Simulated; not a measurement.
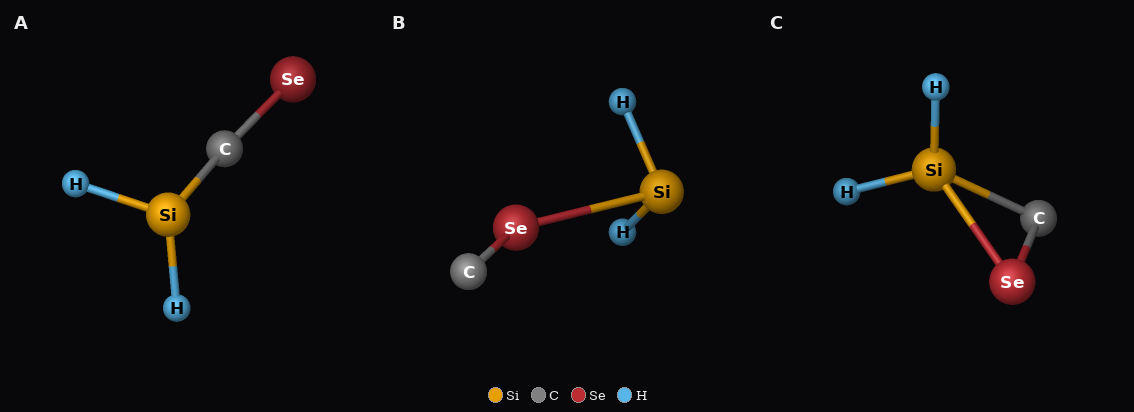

3 stationary structures of one formula. Geometries: PBE0-D4/def2-TZVP. Electronic energies: RHF-CCSD(T) (frozen core)/def2-TZVPP, without zero-point energy. No frequency run is at hand to confirm each as a minimum.

> Which is lowest in energy, and by how much?

A is lowest; C lies 10.1 kcal/mol above it (Cs), B lies 51.1 kcal/mol above it (Cs).

Cost: 3 timed runs behind this (CCSD(T)/def2-TZVPP; inputs of 5 atoms) took 5.5 to 10 s of wall time each, on 2 threads of AMD EPYC 9R45. The hosts were shared with other jobs. The program was a development build.
